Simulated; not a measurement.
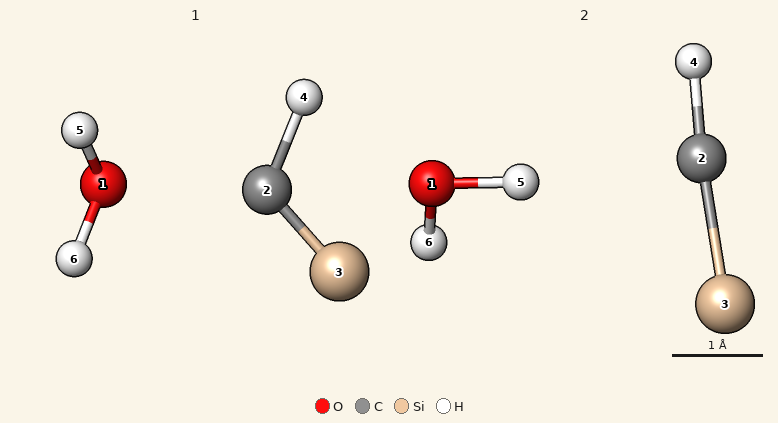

Two geometries of CH₃OSi (charge −1), drawn at one scale. One is the start of a relaxation, the other its converged end. The picture is a ball-and-stick view, seen at a tilt.

These are results of an electronic-structure code, RKS PBE-D4/def2-SVPD, not measurements. Set-up: force threshold 0.03 eV/Å; at most 250 steps.

**Which one is relaxed?**

Structure 2 is the relaxed one. The energy falls by 11.885 eV in 16 accepted moves (19 points after the start). Largest force component: 40 eV/Å at the start, 0.024 eV/Å at the end. The line search rejected the trial steps at points 9, 13, 14 of the run, counted from 0. The forces were under the threshold at step 12 (counted from 0), but the run went on from there. The atom that moves furthest after the best rigid fit is O1 (0.85 Å). By element the largest moves are O 0.85 Å, H 0.83 Å, C 0.63 Å, Si 0.46 Å. Some distances before and after: O1–C2 1.900 → 3.038 Å, C2–Si3 1.227 → 1.665 Å, O1–H5 0.970 → 1.009 Å, C2–H4 1.136 → 1.099 Å. Bond angles that change, for instance: Si3–C2–H4 116.3° → 175.6°.

The run behind this (6 atoms in its input) took 23 s of wall time on 2 threads of Arm Neoverse V1. Command: `dft run in.yaml --threads 2 --pin off --events-out ev --progress --plain --max-ram 4352MiB`. The host was shared, and the program was a development build.
